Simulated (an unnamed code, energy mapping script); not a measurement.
# Spin model of MnH2O2 monolayer from collinear orders, part 3 of 3

Aim: the exchange couplings of MnH2O2 monolayer from the energies of a few collinear orders, and the ordering temperature that they give.

PBE with U on Mn d by linear response, ortho-atomic projectors; plane waves, U on orthogonalised atomic orbitals unless named otherwise, collinear spin, no spin–orbit coupling.

So far. Step 9 (Order 6: uncompensated ++−, cell C of 15 atoms): The run ends ferrimagnetic, 5.19 meV a magnetic atom below the parallel order of its cell. Step 10 (Parallel start in cell D (20 atoms)): The run ends ferromagnetic. For each magnetic atom its energy differs from the parallel run of the first cell by -0.02 meV, an error that one common reference would have brought in.

## (11) Run 8 (compensated ++−−; cell D, 20 atoms)

Level of this step: PBE with U = 6.27 eV on Mn d, ortho-atomic projectors (unnamed code).

This order reverses 2 of the 6 neighbours at 3.25 Å, 4 of the 6 neighbours at 5.63 Å and 4 of the 6 neighbours at 6.50 Å, counted for an average magnetic atom.

Contents of input.yaml:

```yaml
crystal:
  lattice:
    - [3.250000253, 0.0, 0.0]
    - [-6.500000504, 11.258331124, 0.0]
    - [0.0, 0.0, 18.99616]
  atoms:
    - { symbol: Mn, position: [0.0, 0.0, 0.5], spin: 4.5 }
    - { symbol: Mn, position: [0.0, 0.25, 0.5], spin: 4.5 }
    - { symbol: Mn, position: [0.0, 0.5, 0.5], spin: -4.5 }
    - { symbol: Mn, position: [0.0, 0.75, 0.5], spin: -4.5 }
    - { symbol: O, position: [0.666666667, 0.083333333, 0.553299] }
    - { symbol: O, position: [0.666666667, 0.333333333, 0.553299] }
    - { symbol: O, position: [0.666666667, 0.583333333, 0.553299] }
    - { symbol: O, position: [0.666666667, 0.833333333, 0.553299] }
    - { symbol: O, position: [0.333333333, 0.166666667, 0.446701] }
    - { symbol: O, position: [0.333333333, 0.416666667, 0.446701] }
    - { symbol: O, position: [0.333333333, 0.666666667, 0.446701] }
    - { symbol: O, position: [0.333333333, 0.916666667, 0.446701] }
    - { symbol: H, position: [0.333333333, 0.166666667, 0.394817] }
    - { symbol: H, position: [0.333333333, 0.416666667, 0.394817] }
    - { symbol: H, position: [0.333333333, 0.666666667, 0.394817] }
    - { symbol: H, position: [0.333333333, 0.916666667, 0.394817] }
    - { symbol: H, position: [0.666666667, 0.083333333, 0.605183] }
    - { symbol: H, position: [0.666666667, 0.333333333, 0.605183] }
    - { symbol: H, position: [0.666666667, 0.583333333, 0.605183] }
    - { symbol: H, position: [0.666666667, 0.833333333, 0.605183] }
magnetization:
  spin_polarized: true
kpoints:
  mp_grid: { grid: [10, 5, 1] }
hamiltonian:
  xc: pbe
  hubbard:
    sites:
      - { species: Mn, l: d, u_eff: 6.27 }
      - { site: 0, l: d, u_eff: 6.27, starting_ns: [{ spin: up, occupation_matrix: mn1_major }, { spin: down, occupation_matrix: mn1_minor }] }
      - { site: 1, l: d, u_eff: 6.27, starting_ns: [{ spin: up, occupation_matrix: mn1_major }, { spin: down, occupation_matrix: mn1_minor }] }
      - { site: 2, l: d, u_eff: 6.27, starting_ns: [{ spin: up, occupation_matrix: mn1_minor }, { spin: down, occupation_matrix: mn1_major }] }
      - { site: 3, l: d, u_eff: 6.27, starting_ns: [{ spin: up, occupation_matrix: mn1_minor }, { spin: down, occupation_matrix: mn1_major }] }
    projectors: ortho-atomic
    occupation_matrices:
      mn1_major:
        matrix:
          - [0.997, 0.0, 0.0, 0.0, 0.0]
          - [0.0, 0.997, 0.0, 0.0, 0.003]
          - [0.0, 0.0, 0.997, 0.003, 0.0]
          - [0.0, 0.0, 0.003, 0.995, 0.0]
          - [0.0, 0.003, 0.0, 0.0, 0.995]
      mn1_minor:
        matrix:
          - [0.012, 0.0, 0.0, 0.0, 0.0]
          - [0.0, 0.062, 0.0, 0.0, -0.034]
          - [0.0, 0.0, 0.062, -0.034, 0.0]
          - [0.0, 0.0, -0.034, 0.05, 0.0]
          - [0.0, -0.034, 0.0, 0.0, 0.05]
scf:
  occupations: { method: fermi_dirac, width: 0.05 }
output:
  eigenvalues: true
```

Started as:

```console
> dft run input.yaml --threads 4 --pin off --max-ram 8192MiB --backend cpu --events-out ev --progress --plain --runs-dir out
```

Numbers of over 12 decimals in the logs are rounded to 6 here.

Output:

```text
[...]
Crystal: 20 atoms, lattice volume = 695.061 Å³
Basis set: ecut = 420 eV, 13665 PW (Γ)
Bands: 87, of which v1, the nominal top of the filled ones, is band 58 counted from 1 (57 counted from 0)
Symmetry: 4 space group operations
[...]
k-points: 18 of 50
[...]
Starting moments: Σ|m| = 18 μB on 4 of 20 sites
[...]
k-point 1 ↑: bands = [... 54 lower, -1.8280, -0.8909, -0.5222, -0.4527, 1.0064, 1.4751, 1.8526, 2.1174, ... 25 higher]
  k-point 2 ↑: bands = [... 54 lower, -1.8121, -0.8992, -0.5236, -0.4517, 1.1942, 1.4932, 1.5998, 1.8328, ... 25 higher]
  k-point 17 ↓: bands = [... 54 lower, -1.7395, -1.7395, -0.8419, -0.8419, 4.4368, 4.4368, 4.5834, 4.5834, ... 25 higher]
Occupation matrices written to <dir>
[key lines of the parts left out:]
SCF converged after 12 iterations
Magnetization: 0.0000 μB (58.0000 up, 58.0000 down)
Free energy (F): -20259.260029 eV
Fermi energy:    0.278173 eV
```

Run time: 37 s. Hardware: 4 threads of Arm Neoverse V1, shared host; peak memory 2.7 GiB.

The run ends antiferromagnetic, 3.29 meV a magnetic atom below the parallel order of its cell.

## (12) Order 9: uncompensated +++−, cell D of 20 atoms

This order reverses 2 of the 6 neighbours at 3.25 Å, 3 of the 6 neighbours at 5.63 Å and 2 of the 6 neighbours at 6.50 Å, counted for an average magnetic atom.

Changes to input.yaml since step 11:

```diff
@@ -8,3 +8,3 @@
     - { symbol: Mn, position: [0.0, 0.25, 0.5], spin: 4.5 }
-    - { symbol: Mn, position: [0.0, 0.5, 0.5], spin: -4.5 }
+    - { symbol: Mn, position: [0.0, 0.5, 0.5], spin: 4.5 }
     - { symbol: Mn, position: [0.0, 0.75, 0.5], spin: -4.5 }
@@ -37,3 +37,3 @@
       - { site: 1, l: d, u_eff: 6.27, starting_ns: [{ spin: up, occupation_matrix: mn1_major }, { spin: down, occupation_matrix: mn1_minor }] }
-      - { site: 2, l: d, u_eff: 6.27, starting_ns: [{ spin: up, occupation_matrix: mn1_minor }, { spin: down, occupation_matrix: mn1_major }] }
+      - { site: 2, l: d, u_eff: 6.27, starting_ns: [{ spin: up, occupation_matrix: mn1_major }, { spin: down, occupation_matrix: mn1_minor }] }
       - { site: 3, l: d, u_eff: 6.27, starting_ns: [{ spin: up, occupation_matrix: mn1_minor }, { spin: down, occupation_matrix: mn1_major }] }
```

Output:

```text
[...]
Crystal: 20 atoms, lattice volume = 695.061 Å³
Basis set: ecut = 420 eV, 13665 PW (Γ)
Bands: 87, of which v1, the nominal top of the filled ones, is band 58 counted from 1 (57 counted from 0)
Symmetry: 4 space group operations
[...]
k-points: 18 of 50
[...]
Starting moments: Σ|m| = 18 μB on 4 of 20 sites
[...]
k-point 1 ↑: bands = [... 54 lower, -2.6709, -2.6544, -2.5643, -2.0199, -1.4799, -0.6636, -0.5203, -0.5053, ... 25 higher]
  k-point 2 ↑: bands = [... 54 lower, -2.7809, -2.6638, -2.5397, -2.0823, -1.3368, -0.7482, -0.5265, -0.5033, ... 25 higher]
  k-point 17 ↓: bands = [... 54 lower, 4.4477, 4.5737, 4.5884, 4.6074, 4.6294, 4.7756, 4.8033, 5.2369, ... 25 higher]
Occupation matrices written to <dir>
[key lines of the parts left out:]
SCF converged after 12 iterations
Magnetization: 10.0000 μB (63.0000 up, 53.0000 down)
Free energy (F): -20259.257673 eV
Fermi energy:    0.275453 eV
```

Wall time 76 s (4 threads); peak memory 2.8 GiB.

The run ends ferrimagnetic, 2.70 meV a magnetic atom below the parallel order of its cell.

## (13) Mapping onto a Heisenberg model

Each energy difference is a sum of couplings weighted by the pairs that the order reverses. A few near shells are fitted to the differences by least squares. Energies are those extrapolated to zero occupation width, not the free energies F.

The orders side by side; each is measured from the parallel order in the same cell and on the same mesh:

| order | atoms | energy (meV a magnetic atom) | moments (μB) | moments kept as typed | opposed neighbours at 3.25, 5.63, 6.50 Å |
| --- | --- | --- | --- | --- | --- |
| parallel in cell A | 10 | 0.00 | 4.23 | yes | 0, 0, 0 |
| compensated +− in cell A | 10 | -4.22 | 4.23 | yes | 4, 4, 0 |
| parallel in cell B | 15 | 0.00 | 4.23 | yes | 0, 0, 0 |
| uncompensated ++− in cell B | 15 | -3.59 | 4.23 | yes | 2.67, 4, 2.67 |
| parallel in cell C | 15 | 0.00 | 4.23 | yes | 0, 0, 0 |
| uncompensated ++− in cell C | 15 | -5.19 | 4.23 | yes | 4, 0, 4 |
| parallel in cell D | 20 | 0.00 | 4.23 | yes | 0, 0, 0 |
| compensated ++−− in cell D | 20 | -3.29 | 4.23 | yes | 2, 4, 4 |
| uncompensated +++− in cell D | 20 | -2.70 | 4.23 to 4.23 | yes | 2, 3, 2 |

The Heisenberg fit (each pair counts twice, positive J is ferromagnetic):

| pair | distance (Å) | neighbours | J (meV) |
| --- | --- | --- | --- |
| Mn–Mn | 3.25 | 6 | -0.510 |
| Mn–Mn | 5.63 | 6 | -0.0174 |
| Mn–Mn | 6.50 | 6 | -0.139 |

Adding the shell at 8.60 Å gives -0.51, -0.016, -0.14 and -0.0027 meV and a mean-field temperature of 14.3 K.

Limits of this fit: couplings between layers, chains or clusters are absent from the fit or under 2 % of the largest, so temperatures below mark short-range order.

In mean field these couplings order at 14.2 K, and give a Curie–Weiss temperature of -30.9 K.

## (14) Ordering temperature by Monte Carlo

Mean field ignores fluctuations and overstates the ordering temperature, so the model is also sampled. The heat capacity peaks where order sets in.

Classical unit spins with these couplings on 22×14×1 copies of a cell that holds the lowest order (924 spins), heat-bath sweeps, cooled from random directions, 978 sweeps to settle and 2935 measured at each temperature, averaged over 4 runs.

| T (K) | heat capacity (k_B a spin) |
| --- | --- |
| 1.71 | 1.08 |
| 2.92 | 1.13 |
| 4.75 | 1.37 |
| 5.96 | 2.03 |
| 6.57 | 2.08 |
| 7.18 | 1.47 |
| 9.00 | 0.91 |
| 10.2 | 0.66 |
| 11.4 | 0.55 |
| 12.6 | 0.44 |
| 14.5 | 0.36 |
| 15.7 | 0.31 |

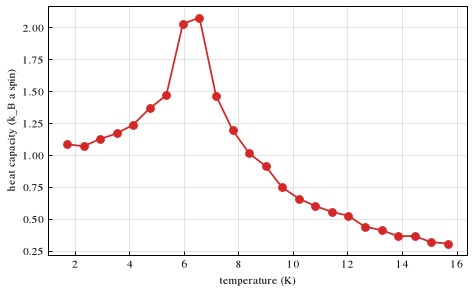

Heat capacity against temperature.

The smoothed heat capacity has a broad peak at 6.3 K. An isotropic layer has no long-range order above 0 K, so no order parameter is shown.

## (15) Beside the first set of runs

The first set of orders, under PBE+U (4 eV), took 18 min of CPU time summed over its finished orders (seed run apart), these 19 min, beside 15 min for the response run.

| quantity | this set | first set |
| --- | --- | --- |
| J at 3.25 Å, meV | -0.510 | -1.09 |
| J at 5.63 Å, meV | -0.0174 | -0.0232 |
| J at 6.50 Å, meV | -0.139 | -0.213 |
| ordering temperature, mean field, K | 14.2 | 29.1 |
| heat-capacity peak, Monte Carlo, K | 6.3 | 12.2 |

The coupling that led in the first set goes from -1.09 to -0.510 meV.

## (16) What came out

- lowest order tried: uncompensated ++− in cell C
- largest fitted value, Mn–Mn at 3.25 Å: -0.510 meV
- ordering temperature, mean field: 14.2 K
- heat-capacity peak, Monte Carlo: 6.3 K

What this shows: Of the orders tried, MnH2O2 monolayer prefers the order “uncompensated ++− in cell C” under PBE+U (6.27 eV, computed), with 4 of 6 neighbours at 3.25 Å, 0 of 6 neighbours at 5.63 Å and 4 of 6 neighbours at 6.50 Å opposed. The model's best pattern is not among the orders that were run. The coupling at 3.25 Å is 0.47 times that of the first set, at 1.9 times the CPU time. The largest fitted coupling is the Mn–Mn pair at 3.25 Å, antiferromagnetic at -0.51 meV, across a ligand at about 99°. With 5 differences for 3 couplings the fit misses by 0.0100 meV at most, a small part of the spread. In the fitted orders moments change by up to 0.19 % against the parallel run of the same cell, so their size stays put. The fitted couplings above 2 % of the largest link the moments within layers only, where isotropic couplings give no order above 0 K. The peak at 6.3 K marks where short-range order sets in on this finite lattice; real ordering needs anisotropy. The Curie–Weiss temperature is 4.9 times the peak temperature in size, a mark of frustration.

[Logs and program files are shortened in this print: banners, set-up blocks, solver, clock and traceback lines can be left out without a mark of their own.]

[Logs are printed without paths, hosts, clocks, repeated set-up lines and the standing remarks that a program may print on its own settings, such as how far it seeks lower states.]

[Hosts, paths, dates, database ids (printed as entryN), source tags and the programs' standing remarks are cut or masked in the printed files.]

[Where a cell is said to come from a database of computed structures, the database is the Materials Project.]
